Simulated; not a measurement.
Run report: Si₈HF, single-point calculation

The run: single-point calculation of Si₈HF (slab, 10 atoms in the cell). Method and program: DFT PBE+D3(BJ), scalar-relativistic, plane waves, PAW, PAW set soft_1, no spin polarisation.

Figures and captions count atoms from 1; the log counts them from 0 in places.

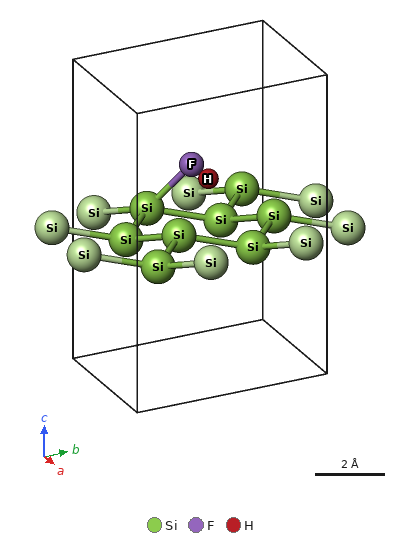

Figure 1. The structure (ball-and-stick view of the cell of the calculation, with the vacuum cut short, seen slightly off an axis; neighbours outside the cell are drawn fainter).

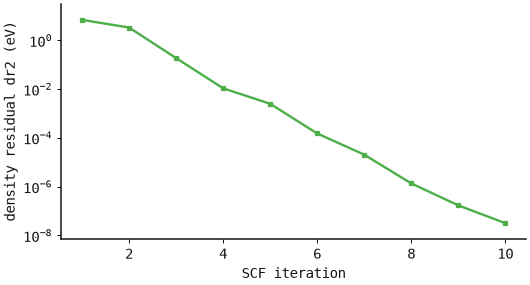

Figure 2. Convergence of the self-consistent field: density residual dr2 against the SCF iteration. The residual falls at every step.

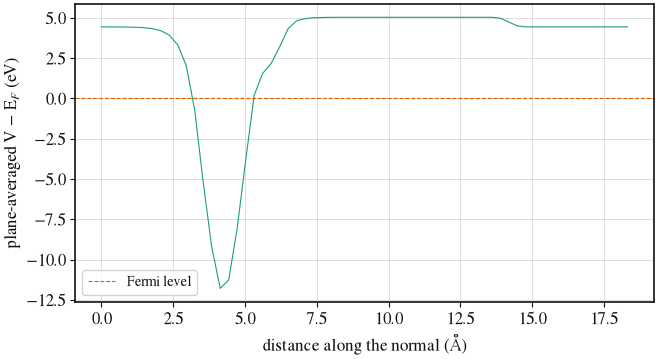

Figure 3. Plane average of the electrostatic potential energy of an electron across the cell, from the Fermi level. The vacuum level lies 5.04 eV above the Fermi level on the upper side and 4.44 eV on the lower.

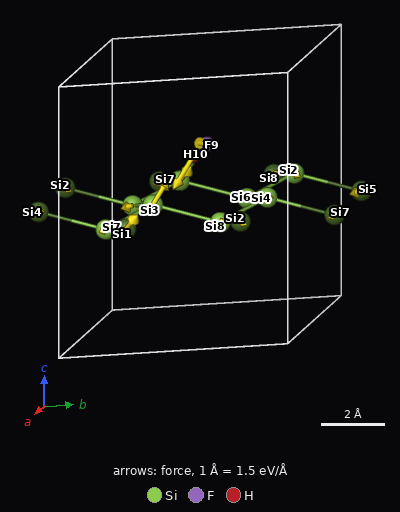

Figure 4. Forces on the atoms as yellow arrows (ball-and-stick view of the cell of the calculation, with the vacuum cut short, seen slightly off an axis; neighbours outside the cell are drawn fainter; atoms are numbered from 1 in the order of the input). The largest act on H10 (2.01 eV/Å); Si3 (1.55 eV/Å); Si1 (1.40 eV/Å); F9 (1.23 eV/Å), among others. The geometry is not a stationary point of this energy.

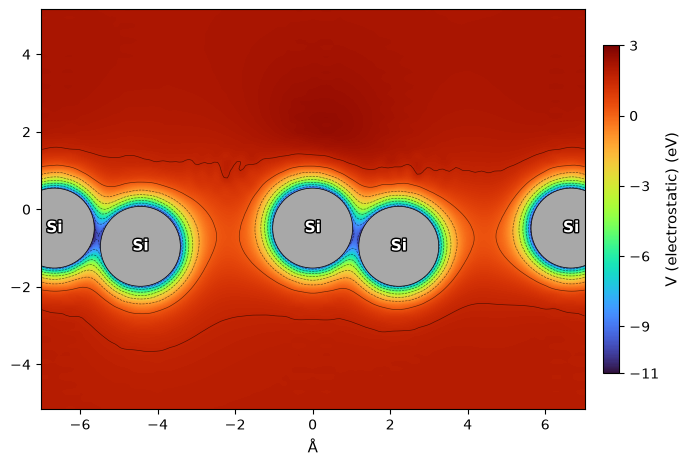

Figure 5. Electrostatic potential (local pseudopotential plus Hartree) felt by an electron on the (110) plane of the calculation cell, a cut from vacuum to vacuum. Grey discs, where drawn, cover atomic cores. Atoms in the plane: Si. In a PAW calculation such maps are meaningful between the atoms, not at the nuclei.

The input and output of the run follow.

### Input
```yaml
crystal:
  lattice:
    - [7.6950509495, 0.0, 0.0]
    - [-3.8475254748, 6.6641096057, 0.0]
    - [0.0, 0.0, 18.4707979143]
  atoms:
    - { symbol: Si, position: [0.1666666667, 0.3333333333, 0.2420468209] }
    - { symbol: Si, position: [0.1666666667, 0.8333333333, 0.2420468209] }
    - { symbol: Si, position: [0.6666666667, 0.3333333333, 0.2420468209] }
    - { symbol: Si, position: [0.6666666667, 0.8333333333, 0.2420468209] }
    - { symbol: Si, position: [0.3333333333, 0.1666666667, 0.2165580512] }
    - { symbol: Si, position: [0.3333333333, 0.6666666667, 0.2165580512] }
    - { symbol: Si, position: [0.8333333333, 0.1666666667, 0.2165580512] }
    - { symbol: Si, position: [0.8333333333, 0.6666666667, 0.2165580512] }
    - { symbol: F, position: [0.3681620165, 0.5, 0.3200077193] }
    - { symbol: H, position: [0.6318379835, 0.5, 0.3200077193] }
basis:
  ecutwfc: 420
kpoints:
  mp_grid: { grid: [6, 6, 1] }
hamiltonian:
  xc: pbe
  pseudopotentials: { kind: paw, paw: { folder: soft_1 } }
  dispersion: d3bj
scf:
  occupations: { method: gaussian, width: 0.1 }
output:
  forces: true
  eigenvalues: true
  write_density: true
  write_potential: true
  elf: true
  volumetric_format: npy
efield:
  axis: 3
  dipole_correction: true
  ramp_width: 0.04
```

Run as:
```bash
dft run input.yaml --threads 1 --pin off --max-ram 3072MiB --backend cpu --events-out ev --progress --plain --runs-dir out
```

### Output
```
Engine: dft, aarch64-unknown-linux-gnu
Pseudopotentials: kind: paw
Pseudopotential: Si, paw, valence charge 4, recommended cutoff 420 eV (normal), [file]
Pseudopotential: F, paw, valence charge 7, recommended cutoff 420 eV (normal), [file]
Pseudopotential: H, paw, valence charge 1, recommended cutoff 420 eV (normal), [file]
Functional definition: PBE
  parameter kappa = 0.804
  parameter beta = 0.06672455060314922
  exchange = pbe_x(kappa = kappa, mu = beta*pi^2/3)
  correlation = pbe_c(beta = beta)
Crystal: 10 atoms, lattice volume = 947.195 Å³
Basis set: ecut = 420 eV, 18439 PW (Γ), exchange–correlation on 108×108×250 points (8 copies of the dense FFT grid, shifted against one another)
Bands: 30, of which v1, the nominal top of the filled ones, is band 20 counted from 1 (19 counted from 0)
Symmetry: 1 space group operations
Space group: P1 (ITA 1), of the structure as read, at distance tolerance 9.8e-5 Å
k-points: 20 of 36 (time reversal used)
Non-local potential: Si, projectors of the file, l = 0: 2, l = 1: 2, l = 2: 1
Non-local potential: F, projectors of the file, l = 0: 2, l = 1: 2, l = 2: 1
Non-local potential: H, projectors of the file, l = 0: 2, l = 1: 1
PAW form: soft (Blöchl's): semilocal exchange-correlation on the pseudo side does not see the compensation charge
PAW one-centre angular grid: Si, 110 points (default); XC on 64 Gauss nodes
PAW one-centre angular grid: F, 110 points (default); XC on 64 Gauss nodes
PAW one-centre angular grid: H, 110 points (default); XC on 64 Gauss nodes
Initial density: superposition of atomic densities (neutral atoms: chi_scale 0, normalization atom)
Initial wavefunctions: pseudopotential atomic-orbital guess
Functional: x = pbe(κ = 0.804, μ = 0.2195149727645171), c = pbe(β = 0.06672455060314922)
SCF iter   1: F=—  HF=-5907.389314 eV  |F-HF|=—  |Δ(HF+E_count)|=         —  Δρ=2.60e-2  dr2=6.98e0  ethr=3.10e-3  p=-0.000 e·Å  D=-3.22e-9 V/Å  ΔV_dip=0.00 eV  dr2_dipole=7.97e-2  V_vac-E_F(+/−)=5.98/5.98 eV  ⟨swp⟩=14.3  Hψ=5007  notcnv=0
efield: sawtooth ramp at fractional position 0.7483 (placed from the atoms, in the widest stretch of the axis that holds none; the zero of the levels goes with the place), width 0.0400; the density the first Hamiltonian is built on has a dipole p = -0.000 e·Å; the dipole correction subtracts the counter field D = -3.22e-9 V/Å, which shifts the + side's vacuum level by +0.00 eV against the − side's; the planar-averaged density in the ramp window peaks in size at 2.4e-7 e/Å³
preconditioner: auto → Resta (q_TF=auto, 1.610 Å⁻¹)  ε∞=1.9  [insulator: Δε(μ)=0.209 eV  Ē_g=7.764 eV  σ=0.100 eV  W_gap=0.86  n_scr=50 (ndim 8)  ℏωp=7.4 eV  f_vac=0.678  D(μ)=0.52/eV (n_scr^D=0)  ε∞_Penn≈1.9  vacuum switching on, ρ_ref=4.4e-3 e/Å³]
SCF iter   2: F=—  HF=-5906.021849 eV  |F-HF|=—  |Δ(HF+E_count)|=    1.37e0  Δρ=2.04e-2  dr2=3.39e0  ethr=3.10e-3  p=-0.263 e·Å  D=-5.01e-2 V/Å  ΔV_dip=0.93 eV  dr2_dipole=9.71e-2  V_vac-E_F(+/−)=5.69/4.76 eV  ⟨swp⟩=4.9  Hψ=1789  notcnv=0  defer=50
preconditioner: auto → LDOS  [insulator: Δε(μ)=0.164 eV  Ē_g=7.195 eV  σ=0.100 eV  W_gap=0.50  n_scr=50 (ndim 8)  ℏωp=7.4 eV  f_vac=0.686  D(μ)=1.89/eV (n_scr^D=2)  ε∞_Penn≈2.1  β→1.0]
SCF iter   3: F=—  HF=-5905.395174 eV  |F-HF|=—  |Δ(HF+E_count)|=   6.27e-1  Δρ=4.67e-3  dr2=1.90e-1  ethr=3.10e-3  p=-0.129 e·Å  D=-2.47e-2 V/Å  ΔV_dip=0.46 eV  dr2_dipole=7.92e-3  V_vac-E_F(+/−)=5.11/4.66 eV  ⟨swp⟩=3.2  Hψ=1461  notcnv=0  defer=46
SCF iter   4: F=—  HF=-5905.388355 eV  |F-HF|=—  |Δ(HF+E_count)|=   6.82e-3  Δρ=9.11e-4  dr2=1.09e-2  ethr=4.75e-4  p=-0.184 e·Å  D=-3.52e-2 V/Å  ΔV_dip=0.65 eV  dr2_dipole=4.20e-4  V_vac-E_F(+/−)=5.13/4.48 eV  ⟨swp⟩=2.0  Hψ=1039  notcnv=0  defer=46
SCF iter   5: F=—  HF=-5905.390544 eV  |F-HF|=—  |Δ(HF+E_count)|=   2.19e-3  Δρ=3.34e-4  dr2=2.53e-3  ethr=2.73e-5  p=-0.162 e·Å  D=-3.09e-2 V/Å  ΔV_dip=0.57 eV  dr2_dipole=1.84e-4  V_vac-E_F(+/−)=5.04/4.47 eV  ⟨swp⟩=2.1  Hψ=889  notcnv=0  defer=46
SCF iter   6: F=—  HF=-5905.390459 eV  |F-HF|=—  |Δ(HF+E_count)|=   8.46e-5  Δρ=9.45e-5  dr2=1.53e-4  ethr=6.31e-6  p=-0.171 e·Å  D=-3.26e-2 V/Å  ΔV_dip=0.60 eV  dr2_dipole=8.38e-6  V_vac-E_F(+/−)=5.05/4.44 eV  ⟨swp⟩=2.7  Hψ=876  notcnv=0  defer=46
SCF iter   7: F=—  HF=-5905.390597 eV  |F-HF|=—  |Δ(HF+E_count)|=   1.37e-4  Δρ=3.47e-5  dr2=2.07e-5  ethr=3.83e-7  p=-0.169 e·Å  D=-3.24e-2 V/Å  ΔV_dip=0.60 eV  dr2_dipole=6.37e-8  V_vac-E_F(+/−)=5.04/4.44 eV  ⟨swp⟩=2.5  Hψ=900  notcnv=0  defer=46
SCF iter   8: F=—  HF=-5905.390571 eV  |F-HF|=—  |Δ(HF+E_count)|=   2.55e-5  Δρ=1.13e-5  dr2=1.37e-6  ethr=5.18e-8  p=-0.169 e·Å  D=-3.23e-2 V/Å  ΔV_dip=0.60 eV  dr2_dipole=1.48e-8  V_vac-E_F(+/−)=5.04/4.44 eV  ⟨swp⟩=2.5  Hψ=905  notcnv=0  defer=46
SCF iter   9: F=—  HF=-5905.390573 eV  |F-HF|=—  |Δ(HF+E_count)|=   2.26e-6  Δρ=4.44e-6  dr2=1.72e-7  ethr=3.42e-9  p=-0.169 e·Å  D=-3.23e-2 V/Å  ΔV_dip=0.60 eV  dr2_dipole=6.57e-9  V_vac-E_F(+/−)=5.04/4.44 eV  ⟨swp⟩=2.2  Hψ=896  notcnv=0  defer=46
SCF iter  10: F=-5905.390574 eV  HF=-5905.390574 eV  |F-HF|=1.90e-7  |Δ(HF+E_count)|=   3.61e-7  Δρ=1.41e-6  dr2=3.20e-8  ethr=2.50e-10  p=-0.169 e·Å  D=-3.24e-2 V/Å  ΔV_dip=0.60 eV  dr2_dipole=6.87e-10  V_vac-E_F(+/−)=5.04/4.44 eV  ⟨swp⟩=24.4  Hψ=6448  notcnv=0
SCF 1 converged in 10 iterations: F = -5905.390574 eV  dr2 = 3.20e-8
  greatest PAW one-centre occupation: 0.934 electrons in one spin orbital (limit 2), on the F atom at site 8 (counted from 0), in its partial waves of l = 0
WARN: The output density's exchange-correlation potential varies sharply where the density is thin. Do not read a vacuum level from v_tot or v_xc, or from such a field of the output density. On a cell that repeats whose density bears no net charge and no dipole along the vacuum's axis use v_es (v_loc + v_h of the components); under efield.dipole_correction with no amplitude use v_es + v_field, which holds any external_charges[].barrier, or the levels of the report's work_function block, which leave it out; under a non-zero efield.amplitude the vacuum is tilted and has no level; on a cell that repeats and bears such a dipole with no correction it is tilted too, and efield.dipole_correction with no amplitude gives each side of its ramp a level where efield: is served; in a cell that repeats whose density bears a net charge (total_charge, or a fill off its count) it is curved and has none; of a slab under crystal.periodic whose density bears no net charge use v_es, which has a level on each side, short of where the two are joined; of another it falls or rises all the way out and has none; of a slab beside external_charges read slab_vacuum_level instead, which it has where they leave it neutral. The grid or the basis barely resolves most such structure, and the values can differ between equally converged runs; as a rule a tighter scf.convergence.dr2_threshold does not remove it. Where the density itself ripples (under the LDA too) a higher basis.ecutwfc lessens it. The files hold the spikes' plane waves up to the density's cutoff. Files: v_tot_of_output_density and the like, and their columns of v_z.tsv (output.write_potential); v_xc_of_output_density and the like, and their columns of v_comp_z.tsv (output.write_potential_components). Measured: with its Gaussian average of σ = 0.25 Å subtracted twice, the exchange-correlation potential is over 0.1 eV at 13 of the grid points where the equally averaged density (valence and model cores) is under 1e-3 e/Å³, and 0.217 eV at the most among them, at an averaged density of 7.2e-8 e/Å³. The input density's (outcome.potential() and, of a run that writes arrays, v_tot and v_xc) is over 0.1 eV, so measured, at 271 points of its own thin density, 0.139 eV at the most. See output.write_potential in the manual, Limitations
SCF converged after 10 iterations
Free energy (F): -5905.390574 eV
Harris-Foulkes:  -5905.390574 eV  (|F-HF|=1.90e-7)
Internal energy: -5905.384598 eV  (E = F + TS)
E sigma→0 (E₀):  -5905.387586 eV
Entropy (-TS):   -0.005977 eV (-0.598 meV/atom)
Fermi energy:    -2.738556 eV
Dipole field:    D = -0.032370 V/Å  (p = -0.169442 e·Å, saw-weighted, corrected)
Work function:   Φ+ = 5.0396 eV   Φ− = 4.4418 eV
Levels:          The Fermi level and band energies are counted from a zero that moves with the ramp; work functions are not
--- Per-component energies (eV) ---
  E_band       = -345.562335
  E_kinetic    = 523.357872
  E_local      = -7237.948529  (includes V_loc(G=0)·N_el)
  E_nonlocal   = 270.477607
  E_hartree    = 3332.211465
  E_xc         = -529.822464
  E_vxc        = -481.368566  (∫ρ·V_xc dr)
  E_paw        = -4296.008078  (= ΣΔE_a)
  E_vpaw       = -84.008804  (= ΣTr[D̂ρ^β])
  E_aug_tail   = 0.000310  (compensation charges beyond the density's cutoff)
  E_efield     = 0.002742  (sawtooth field / dipole correction)
  E_vefield    = -0.492909  (∫n·V_field dr)
  E_ewald      = 2033.962004
  E_disp       = -1.617527  (pairwise vdW)
  E_smearing   = -0.005977  (= −TS)
  E_closure    = 0.000000  (closes the sum)
  Σ components = -5905.390574   (vs F -5905.390574, Δ=0.00e0)
--- Forces (eV/Å), atoms counted from 1 ---
  atom   1  Si     0.75273997     0.76024974     0.90343383
  atom   2  Si     0.15425277     0.36002056    -0.14276014
  atom   3  Si    -0.87213671     0.57649967     1.13943755
  atom   4  Si    -0.11246787     0.30131828     0.00365621
  atom   5  Si    -0.16937427    -0.65668790    -0.24984471
  atom   6  Si    -0.24607363     0.29533204    -0.12212685
  atom   7  Si     0.28175648    -0.28336872    -0.11462582
  atom   8  Si    -0.13641648     0.22764470     0.15980631
  atom   9  F     -0.86825474    -0.86219476    -0.14794967
  atom  10  H      1.21595692    -0.71881516    -1.42900212
  max |Σ_I F_I| component: 2.46e-5 eV/Å
--- Band table (eV; the first three rows and the last of 20) ---
  k-point 0: bands = ["-25.8040", "-13.9768", "-12.0246", "-11.7984", "-11.6182", "-10.2711", "-10.1735", "-10.0914", "-7.9819", "-7.3904", "-7.0897", "-6.4548", "-5.4504", "-5.3142", "-5.1276", "-4.5295", "-4.0555", "-3.7602", "-3.6972", "-3.4839", "-2.4374", "-2.1102", "-1.7701", "-1.7201", "-1.5677", "-1.5091", "-0.7522", "-0.6271", "0.2246", "0.4792"]
  k-point 1: bands = ["-25.8040", "-13.8982", "-12.1798", "-12.0389", "-11.6788", "-10.0784", "-9.9749", "-9.7289", "-8.0070", "-7.4416", "-7.0962", "-6.4373", "-5.6680", "-5.6096", "-5.1607", "-4.8003", "-4.3345", "-4.1130", "-3.7720", "-3.2677", "-2.3744", "-1.9785", "-1.6456", "-1.5178", "-1.2020", "-1.0124", "-0.5373", "-0.4068", "0.3704", "0.7376"]
  k-point 2: bands = ["-25.8040", "-13.6649", "-12.7554", "-12.1217", "-11.7710", "-9.8261", "-9.6103", "-8.8708", "-8.0505", "-7.6205", "-7.1171", "-6.5409", "-6.1250", "-5.9439", "-5.6270", "-4.9968", "-4.8278", "-4.4072", "-3.8394", "-3.1641", "-2.2146", "-1.7213", "-1.3955", "-1.2939", "-0.6477", "-0.4219", "0.1365", "0.2244", "0.8493", "1.3961"]
  k-point 19: bands = ["-25.8039", "-13.3568", "-13.2014", "-12.0296", "-11.9136", "-9.7520", "-9.5840", "-8.0477", "-7.8435", "-7.6623", "-7.1298", "-6.9702", "-6.6072", "-6.0763", "-5.8519", "-4.9815", "-4.8729", "-4.5328", "-4.0853", "-3.3389", "-2.4433", "-1.2722", "-1.1503", "-0.8271", "-0.5206", "0.0378", "0.2242", "1.5537", "1.5782", "1.6583"]
```

### Key numbers

```csv
quantity,value
outcome,converged
electrons treated,40
free energy,−5905.3906 eV
"work function, top face",5.04 eV
"work function, bottom face",4.44 eV
Fermi energy,−2.739 eV
gap on the k-point mesh,0.13 eV
work function (upper face),5.04 eV
largest force (length of the vector),2.009 eV/Å
hardware,"1 thread of Arm Neoverse N1, 98 GiB of memory available, shared host"
wall time,2.4 min
peak memory,0.96 GiB
```

The program warns: the exchange-correlation potential is rough where the density is thin.
